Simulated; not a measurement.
# SiC/AlN/NbN: a contact from a semiconductor to a metal, part 5 of 6

Aim: where the metal's Fermi level sits in the semiconductor's gap in SiC/AlN/NbN, and what the stack passes. The semiconductor is SiC zinc blende(111), undoped, with its far face capped by hydrogen, and the metal is NbN rock salt(111), with AlN wurtzite(0001) between them (whole bilayers). After relaxation the nearest pair at the metal is N–Al at 1.86 Å, along the normal. The common net has a side of 3.097 Å, which strains the semiconductor by +0.0 %, the layer between by -1.1 % and the metal by -0.9 %, against typed lattice constants near PBE's. The first steps treat the bulk crystals alone.

PBE DFT, plane waves, PAW files (the session's first sound run).

So far, transmission at the Fermi level (a spin, zone mean): step 5 (T(E) from the semiconductor into the metal, atomic planes …) 1.6e-4. Also channels of the lower lead: step 5 0.0278.

### 6. The contact's transmission, atomic planes in the barrier 8, gap between the electrodes 11.97 Å

Level of this step: PBE DFT, plane waves, PAW files; ballistic transmission by layer matching between semi-infinite leads.

System of this step: SiC/AlN/NbN. The cell holds 37 atoms: 7 C, 7 Si, 11 N, 4 Al, 7 Nb and 1 H. Its edges and angles: a = 3.097 Å, b = 3.097 Å, c = 59.498 Å, α = 90.0°, β = 90.0°, γ = 120.0°. Regions: left electrode, 14 atoms (7 C and 7 Si); barrier, 8 atoms (4 N and 4 Al); right electrode, 14 atoms (7 N and 7 Nb). Vacuum lies along c.

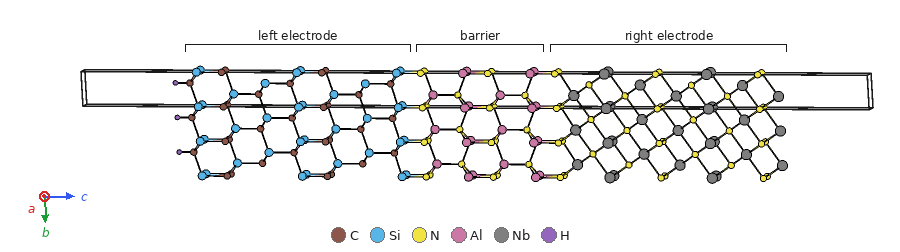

The cell of this step (carbon brown, silicon blue, nitrogen yellow, aluminium pink, niobium grey, hydrogen purple). 1×3×1 cells are drawn. Some periodic images of atoms are drawn too.

A thicker layer between them.

Contents of input.yaml:

```yaml
crystal:
  lattice:
    - [3.097, 0.0, 0.0]
    - [-1.5485, 2.6820806755, 0.0]
    - [0.0, 0.0, 59.497725982]
  atoms:
    - { symbol: C, position: [0.66666667, 0.33333333, 0.1361396569] }
    - { symbol: Si, position: [0.0, 0.0, 0.1467637492] }
    - { symbol: C, position: [0.0, 0.0, 0.1786399775] }
    - { symbol: Si, position: [0.33333333, 0.66666667, 0.1892640698] }
    - { symbol: C, position: [0.33333333, 0.66666667, 0.2211402981] }
    - { symbol: Si, position: [0.66666667, 0.33333333, 0.2317643905] }
    - { symbol: C, position: [0.66666667, 0.33333333, 0.2636406188] }
    - { symbol: Si, position: [0.0, 0.0, 0.2742647111] }
    - { symbol: C, position: [0.0, 0.0, 0.3061409394] }
    - { symbol: Si, position: [0.33333333, 0.66666667, 0.3167650317] }
    - { symbol: C, position: [0.33333333, 0.66666667, 0.34864126] }
    - { symbol: Si, position: [0.66666667, 0.33333333, 0.3592653524] }
    - { symbol: C, position: [0.66666667, 0.33333333, 0.3914426821] }
    - { symbol: Si, position: [0.0, 0.0, 0.4011873815] }
    - { symbol: "N", position: [0.0, 0.0, 0.4317595583] }
    - { symbol: Al, position: [0.33333333, 0.66666667, 0.4429376129] }
    - { symbol: "N", position: [0.33333333, 0.66666667, 0.4744402802] }
    - { symbol: Al, position: [0.0, 0.0, 0.4856591821] }
    - { symbol: "N", position: [0.0, 0.0, 0.5171637961] }
    - { symbol: Al, position: [0.33333333, 0.66666667, 0.5283729947] }
    - { symbol: "N", position: [0.33333333, 0.66666667, 0.5598942234] }
    - { symbol: Al, position: [0.0, 0.0, 0.5710471168] }
    - { symbol: "N", position: [0.0, 0.0, 0.6023729811] }
    - { symbol: Nb, position: [0.33333333, 0.66666667, 0.6219156153] }
    - { symbol: "N", position: [0.66666667, 0.33333333, 0.6438040504] }
    - { symbol: Nb, position: [0.0, 0.0, 0.6654899044] }
    - { symbol: "N", position: [0.33333333, 0.66666667, 0.6871757584] }
    - { symbol: Nb, position: [0.66666667, 0.33333333, 0.7088616125] }
    - { symbol: "N", position: [0.0, 0.0, 0.7305474665] }
    - { symbol: Nb, position: [0.33333333, 0.66666667, 0.7522333205] }
    - { symbol: "N", position: [0.66666667, 0.33333333, 0.7739191745] }
    - { symbol: Nb, position: [0.0, 0.0, 0.7956050286] }
    - { symbol: "N", position: [0.33333333, 0.66666667, 0.8172908826] }
    - { symbol: Nb, position: [0.66666667, 0.33333333, 0.8389767366] }
    - { symbol: "N", position: [0.0, 0.0, 0.8606625906] }
    - { symbol: Nb, position: [0.33333333, 0.66666667, 0.8823484447] }
    - { symbol: H, position: [0.66666667, 0.33333333, 0.1176515553] }
kpoints:
  mp_grid: { grid: [12, 12, 1] }
scf:
  occupations: { method: fermi_dirac, width: 0.1 }
  max_iter: 150
hamiltonian:
  xc: pbe
efield:
  axis: 3
  dipole_correction: true
output:
  transmission:
    kmesh: [18, 18]
    e_range: [-2.5, 2.5]
    de: 0.05
    leads: [[5, 7], [29, 31]]
  dos: { projected: true, e_range: [-6, 5], de: 0.05 }
  write_potential: true
  write_density: true
  volumetric_format: npy
```

Run with:

```sh
$ dft run input.yaml --threads 4 --pin off --max-ram 16384MiB --backend cpu --events-out ev --progress --plain --runs-dir out
```

Numbers of over 12 decimals in the logs are rounded to 6 here.

The program printed:

```text
[...]
Crystal: 37 atoms, lattice volume = 494.212 Å³
Basis set: ecut = 420 eV, 9619 PW (Γ)
Bands: 145, of which v1, the nominal top of the filled ones, is band 108 counted from 1 (107 counted from 0)
Symmetry: 6 space group operations
[...]
k-points: 19 of 144 (time reversal used)
[...]
SCF iter   1: F=—  HF=-44489.256196 eV  |F-HF|=—  |Δ(HF+E_count)|=         —  Δρ=6.82e-3  dr2=1.58e1  ethr=1.77e-3  p=-0.082 e·Å  D=-2.99e-2 V/Å  ΔV_dip=1.78 eV  dr2_dipole=1.05e1  V_vac-E_F(+/−)=4.95/3.21 eV  ⟨swp⟩=7.8  Hψ=13710  notcnv=0  defer=131
[...]
SCF iter  26: F=-44488.855182 eV  HF=-44488.855182 eV  |F-HF|=1.71e-8  |Δ(HF+E_count)|=   6.29e-9  Δρ=7.21e-7  dr2=2.19e-8  ethr=4.65e-11  p=-0.096 e·Å  D=-3.51e-2 V/Å  ΔV_dip=2.09 eV  dr2_dipole=4.85e-11  V_vac-E_F(+/−)=4.80/2.74 eV  ⟨swp⟩=23.6  Hψ=14774  notcnv=0
[...]
SCF 1 converged in 26 iterations: F = -44488.855182 eV  dr2 = 2.19e-8
[...]
transmission: 199 of 1961 steps passed
transmission: 395 of 1961 steps passed
[...]
transmission: 1961 of 1961 steps passed
[...]
SCF converged after 26 iterations
Free energy (F): -44488.855182 eV
[...]
Internal energy: -44488.585161 eV  (E = F + TS)
E sigma→0 (E₀):  -44488.720171 eV
Entropy (-TS):   -0.270021 eV (-7.298 meV/atom)
Fermi energy:    10.338344 eV
Dipole field:    D = -0.035060 V/Å  (p = -0.095755 e·Å, saw-weighted, corrected)
Work function:   Φ+ = 4.8035 eV (in doubt: plateau slope 1.6e-1 eV/Å)   Φ− = 2.7402 eV
[...]
--- Band table (eV; the first three rows and the last of 19) ---
  k-point 0: bands = [... 104 lower, 9.0456, 9.0456, 9.4624, 9.5845, 9.5845, 9.5938, 10.0569, 10.2137, ... 33 higher]
  k-point 1: bands = [... 104 lower, 9.1766, 9.2679, 9.3927, 9.6471, 9.7851, 9.7928, 10.0946, 10.2769, ... 33 higher]
  k-point 2: bands = [... 104 lower, 9.2981, 9.5191, 9.6779, 9.7422, 10.0752, 10.2366, 10.2998, 10.6218, ... 33 higher]
  k-point 18: bands = [... 104 lower, 9.9833, 10.1690, 10.3355, 10.6069, 10.9535, 11.0126, 11.0285, 11.4443, ... 33 higher]
--- Transmission ---
  basis      : 73 plane waves across, 53 finite elements along
  points     : 37, standing for a mesh of 18 x 18
[...]
channels       : 2.777778e-2 a spin
[...]
slowest decay  : 0.0681 /Å at (0.4444, 0.0556)
[...]
channels       : 1.691358e0 a spin
[...]
slowest decay  : 0.0096 /Å at (0.2778, 0.1667)
  junction   : crystal 0 to crystal 1, 16.95 to 44.62 Å
    transmission   : 1.448990e-5 a spin
[...]
```

The job ended after 6.1 min (4 threads of Arm Neoverse V1, shared host; peak memory 2.7 GiB).

This step gave:

```
free energy                                         : -44488.8552 eV
Fermi energy                                        : 10.34 eV
transmission at the Fermi level (a spin, zone mean) : 1.45e-5
potential step in the lower lead                    : 124.9 meV
```

One spin. Transmission, zone mean against energy, zero at the Fermi level:

| energy (eV) | transmission, zone mean |
| --- | --- |
| -2.5000 | 1.0e-5 |
| -2.2500 | 4.1e-6 |
| -2.0000 | 5.9e-6 |
| -1.7500 | 9.3e-6 |
| -1.5000 | 0 |
| -1.2500 | 0 |
| -1.0000 | 0 |
| -0.7500 | 0 |
| -0.5000 | 0 |
| -0.2500 | 0 |
| 0.0000 | 1.4e-5 |
| 0.2500 | 5.3e-5 |
| 0.5000 | 1.1e-4 |
| 0.7500 | 1.6e-4 |
| 1.0000 | 2.1e-4 |
| 1.2500 | 2.1e-4 |
| 1.5000 | 2.1e-4 |
| 1.7500 | 7.9e-4 |
| 2.0000 | 0.0264 |
| 2.0500 | 0.0698 |
| 2.2500 | 0.0637 |
| 2.4000 | 0.137 |
| 2.5000 | 0.0896 |

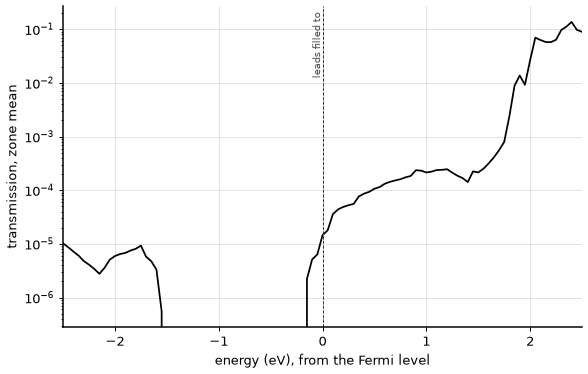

Transmission, zone mean, plotted against energy.

One spin. Table of open channels, zone mean by energy, zero at the Fermi level:

| energy (eV) | lower lead | upper lead |
| --- | --- | --- |
| -2.5000 | 0.972 | 0.694 |
| -2.2500 | 0.620 | 0.824 |
| -2.0000 | 0.435 | 0.975 |
| -1.7500 | 0.213 | 1.09 |
| -1.5000 | 0 | 1.17 |
| -1.2500 | 0 | 1.35 |
| -1.0000 | 0 | 1.46 |
| -0.7500 | 0 | 1.46 |
| -0.5000 | 0 | 1.63 |
| -0.2500 | 0 | 1.83 |
| 0.0000 | 0.0278 | 1.69 |
| 0.2500 | 0.0648 | 1.84 |
| 0.5000 | 0.139 | 1.91 |
| 0.7500 | 0.176 | 2.15 |
| 1.0000 | 0.306 | 2.30 |
| 1.2500 | 0.343 | 2.38 |
| 1.5000 | 0.472 | 2.56 |
| 1.7500 | 0.528 | 2.12 |
| 2.0000 | 0.602 | 2.12 |
| 2.2500 | 0.713 | 1.66 |
| 2.5000 | 0.898 | 1.50 |

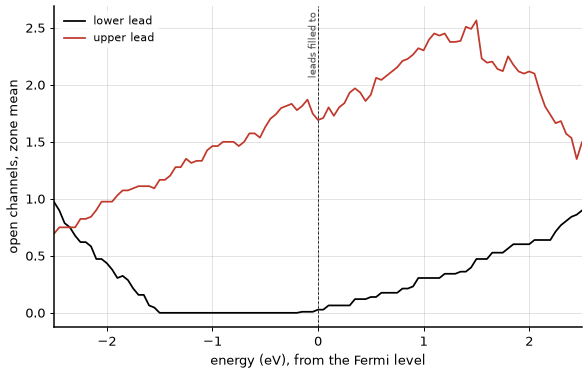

Open channels, zone mean against energy.

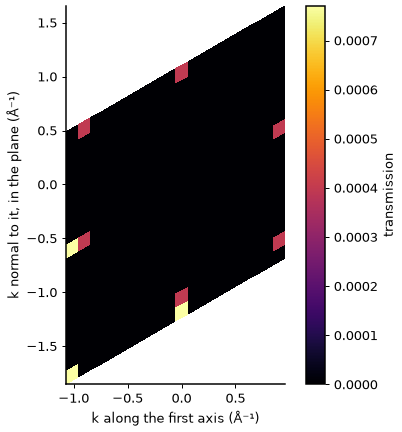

Transmission over k1 and k2. At 0.0000 eV from the Fermi level.

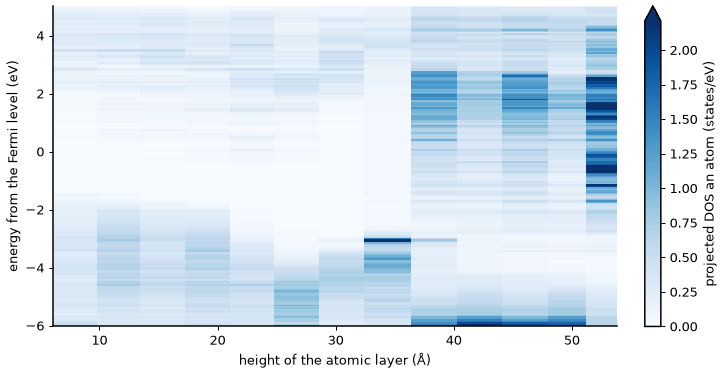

Projected DOS an atom over height of the atomic layer and energy from the Fermi level. Layers: H C Si C Si C Si C Si C Si C Si C Si N Al N Al N Al N Al N Nb N Nb N Nb N Nb N Nb N Nb N Nb; projections on atoms miss part of the total, and the computed bands can run out at the top of the range; a column is the mean of 3 neighbouring layers, the last of those left over.

The semiconductor's channels close between -1.55 and -0.15 eV. In the worse lead the potential repeats within 125 meV, which the program flags as too much for a lead, so a field runs through the lead, as a polar stacking gives, or the lead is short. At one or more of this run's solves the program warned of density in the dipole ramp over its bound, where dipole, forces and levels can be off.

### 7. T(E) from the semiconductor into the metal, atomic planes in the barrier 12, gap between the electrodes 17.05 Å

System of this step: SiC/AlN/NbN. The cell holds 41 atoms: 7 C, 7 Si, 13 N, 6 Al, 7 Nb and 1 H. Cell: a = 3.097 Å, b = 3.097 Å, c = 64.582 Å, α = 90.0°, β = 90.0°, γ = 120.0°. Regions: left electrode, 14 atoms (7 C and 7 Si); barrier, 12 atoms (6 N and 6 Al); right electrode, 14 atoms (7 N and 7 Nb). Vacuum lies along c.

A thicker layer between them.

Contents of input.yaml:

```yaml
crystal:
  lattice:
    - [3.097, 0.0, 0.0]
    - [-1.5485, 2.6820806755, 0.0]
    - [0.0, 0.0, 64.5820412788]
  atoms:
    - { symbol: C, position: [0.66666667, 0.33333333, 0.125421864] }
    - { symbol: Si, position: [0.0, 0.0, 0.1352095592] }
    - { symbol: C, position: [0.0, 0.0, 0.164576285] }
    - { symbol: Si, position: [0.33333333, 0.66666667, 0.1743639802] }
    - { symbol: C, position: [0.33333333, 0.66666667, 0.203730706] }
    - { symbol: Si, position: [0.66666667, 0.33333333, 0.2135184011] }
    - { symbol: C, position: [0.66666667, 0.33333333, 0.2428851269] }
    - { symbol: Si, position: [0.0, 0.0, 0.2526728221] }
    - { symbol: C, position: [0.0, 0.0, 0.2820395479] }
    - { symbol: Si, position: [0.33333333, 0.66666667, 0.2918272431] }
    - { symbol: C, position: [0.33333333, 0.66666667, 0.3211939688] }
    - { symbol: Si, position: [0.66666667, 0.33333333, 0.330981664] }
    - { symbol: C, position: [0.66666667, 0.33333333, 0.3606257866] }
    - { symbol: Si, position: [0.0, 0.0, 0.3696033203] }
    - { symbol: "N", position: [0.0, 0.0, 0.397768658] }
    - { symbol: Al, position: [0.33333333, 0.66666667, 0.408066704] }
    - { symbol: "N", position: [0.33333333, 0.66666667, 0.4370892779] }
    - { symbol: Al, position: [0.0, 0.0, 0.4474249554] }
    - { symbol: "N", position: [0.0, 0.0, 0.4764493228] }
    - { symbol: Al, position: [0.33333333, 0.66666667, 0.4867760608] }
    - { symbol: "N", position: [0.33333333, 0.66666667, 0.5158157349] }
    - { symbol: Al, position: [0.0, 0.0, 0.5261514124] }
    - { symbol: "N", position: [0.0, 0.0, 0.5551757798] }
    - { symbol: Al, position: [0.33333333, 0.66666667, 0.5655025178] }
    - { symbol: "N", position: [0.33333333, 0.66666667, 0.5945421919] }
    - { symbol: Al, position: [0.0, 0.0, 0.6048170576] }
    - { symbol: "N", position: [0.0, 0.0, 0.6336767475] }
    - { symbol: Nb, position: [0.33333333, 0.66666667, 0.6516808593] }
    - { symbol: "N", position: [0.66666667, 0.33333333, 0.6718460955] }
    - { symbol: Nb, position: [0.0, 0.0, 0.6918246991] }
    - { symbol: "N", position: [0.33333333, 0.66666667, 0.7118033026] }
    - { symbol: Nb, position: [0.66666667, 0.33333333, 0.7317819062] }
    - { symbol: "N", position: [0.0, 0.0, 0.7517605098] }
    - { symbol: Nb, position: [0.33333333, 0.66666667, 0.7717391134] }
    - { symbol: "N", position: [0.66666667, 0.33333333, 0.7917177169] }
    - { symbol: Nb, position: [0.0, 0.0, 0.8116963205] }
    - { symbol: "N", position: [0.33333333, 0.66666667, 0.8316749241] }
    - { symbol: Nb, position: [0.66666667, 0.33333333, 0.8516535276] }
    - { symbol: "N", position: [0.0, 0.0, 0.8716321312] }
    - { symbol: Nb, position: [0.33333333, 0.66666667, 0.8916107348] }
    - { symbol: H, position: [0.66666667, 0.33333333, 0.1083892652] }
kpoints:
  mp_grid: { grid: [12, 12, 1] }
scf:
  occupations: { method: fermi_dirac, width: 0.1 }
  max_iter: 150
hamiltonian:
  xc: pbe
efield:
  axis: 3
  dipole_correction: true
output:
  transmission:
    kmesh: [18, 18]
    e_range: [-2.5, 2.5]
    de: 0.05
    leads: [[5, 7], [33, 35]]
  dos: { projected: true, e_range: [-6, 5], de: 0.05 }
  write_potential: true
  write_density: true
  volumetric_format: npy
```

The program printed:

```text
[...]
Crystal: 41 atoms, lattice volume = 536.445 Å³
Basis set: ecut = 420 eV, 10463 PW (Γ)
Bands: 157, of which v1, the nominal top of the filled ones, is band 116 counted from 1 (115 counted from 0)
Symmetry: 6 space group operations
[...]
k-points: 19 of 144 (time reversal used)
[...]
points     : 37, standing for a mesh of 18 x 18
[...]
channels       : 2.777778e-2 a spin
[...]
slowest decay  : 0.0686 /Å at (0.4444, 0.0556)
[...]
channels       : 1.691358e0 a spin
[...]
slowest decay  : 0.0096 /Å at (0.2778, 0.1667)
  junction   : crystal 0 to crystal 1, 16.95 to 49.71 Å
    transmission   : 1.341589e-7 a spin
[...]
[key lines of the parts left out:]
SCF converged after 35 iterations
Free energy (F): -46337.303786 eV
Fermi energy:    10.315731 eV
Dipole field:    D = -0.032111 V/Å  (p = -0.095195 e·Å, saw-weighted, corrected)
Work function:   Φ+ = 4.7682 eV (in doubt: plateau slope 3.3e-1 eV/Å)   Φ− = 2.7445 eV
```

Wall time 7.9 min (4 threads); peak memory 3.1 GiB; 31 min of CPU time.

One spin. Transmission, zone mean against energy, zero at the Fermi level:

| energy (eV) | transmission, zone mean |
| --- | --- |
| -2.500 | 2.7e-7 |
| -2.000 | 3.5e-7 |
| -1.500 | 0 |
| -1.000 | 0 |
| -0.500 | 0 |
| 0.000 | 1.3e-7 |
| 0.500 | 1.2e-6 |
| 1.000 | 5.9e-6 |
| 1.500 | 3.4e-5 |
| 1.850 | 0.00774 |
| 2.000 | 0.00359 |
| 2.400 | 0.0221 |
| 2.500 | 0.0171 |

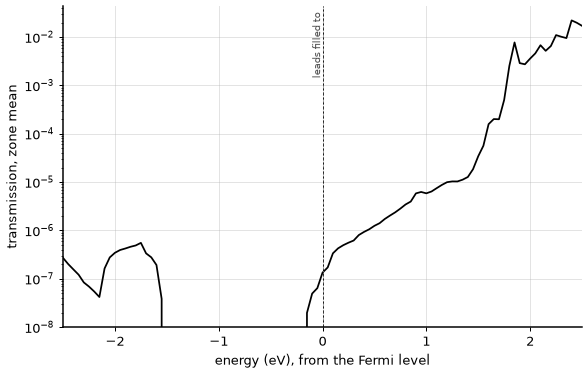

Transmission, zone mean, plotted against energy.

The semiconductor's channels close between -1.55 and -0.15 eV. In the worse lead the potential repeats within 124 meV, which the program flags as too much for a lead, so a field runs through the lead, as a polar stacking gives, or the lead is short. At one or more of this run's solves the program warned of density in the dipole ramp over its bound, where dipole, forces and levels can be off.

### 8. The series together

Times are for 4 threads of Arm Neoverse V1, shared host. The series side by side:

| no. | gap between the electrodes (Å) | potential step in the lower lead (meV) | time | memory (GiB) |
| --- | --- | --- | --- | --- |
| 1 | 6.89 | 126.7 | 4.5 min | 2.3 |
| 2 | 11.97 | 124.9 | 6.1 min | 2.7 |
| 3 | 17.05 | 123.9 | 7.9 min | 3.1 |

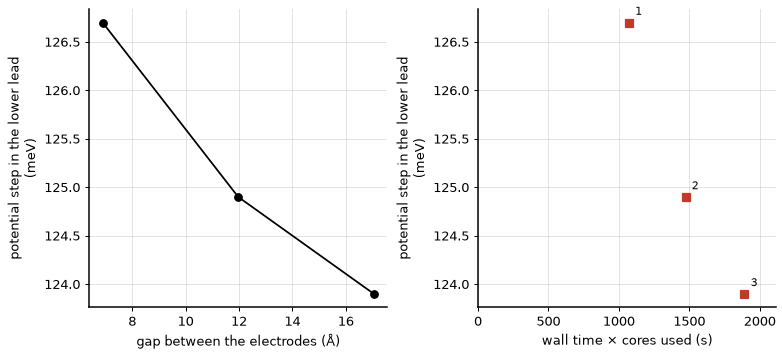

The series as plots; the last panel sets the first result against cost, with the runs numbered as in the table.

The runs together. Transmission, zone mean against energy, zero at the Fermi level:

| energy (eV) | 6.89 | 11.97 | 17.05 |
| --- | --- | --- | --- |
| -2.5000 | 6.9e-4 | 1.0e-5 | 2.7e-7 |
| -2.2500 | 3.2e-4 | 4.1e-6 | 6.9e-8 |
| -2.0000 | 2.1e-4 | 5.9e-6 | 3.5e-7 |
| -1.7500 | 1.9e-4 | 9.3e-6 | 5.5e-7 |
| -1.5000 | 0 | 0 | 0 |
| -1.2500 | 0 | 0 | 0 |
| -1.0000 | 0 | 0 | 0 |
| -0.7500 | 0 | 0 | 0 |
| -0.5000 | 0 | 0 | 0 |
| -0.2500 | 0 | 0 | 0 |
| 0.0000 | 1.6e-4 | 1.4e-5 | 1.3e-7 |
| 0.2500 | 5.1e-4 | 5.3e-5 | 5.6e-7 |
| 0.5000 | 0.00107 | 1.1e-4 | 1.2e-6 |
| 0.7500 | 0.00116 | 1.6e-4 | 2.8e-6 |
| 1.0000 | 0.00237 | 2.1e-4 | 5.9e-6 |
| 1.2500 | 0.00470 | 2.1e-4 | 1.0e-5 |
| 1.5000 | 0.0128 | 2.1e-4 | 3.4e-5 |
| 1.7500 | 0.0222 | 7.9e-4 | 5.0e-4 |
| 1.8500 | 0.0334 | 0.00890 | 0.00774 |
| 2.0000 | 0.0402 | 0.0264 | 0.00359 |
| 2.2500 | 0.0882 | 0.0637 | 0.0110 |
| 2.4000 | 0.139 | 0.137 | 0.0221 |
| 2.5000 | 0.137 | 0.0896 | 0.0171 |

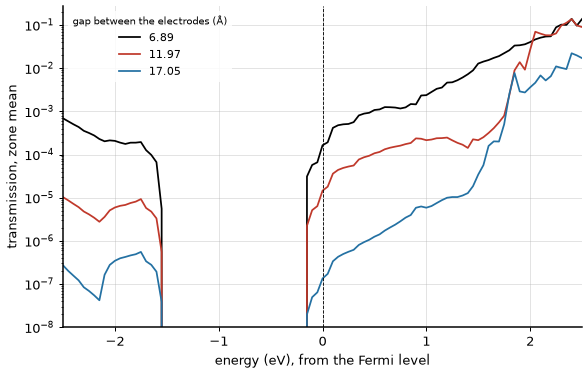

Transmission, zone mean against energy.

[end of part 5 of 6]

[Logs are printed without paths, hosts, clocks, repeated set-up lines and the standing remarks that a program may print on its own settings, such as how far it seeks lower states.]

[Hosts, paths, dates, database ids (printed as entryN), source tags and the programs' standing remarks are cut or masked in the printed files.]
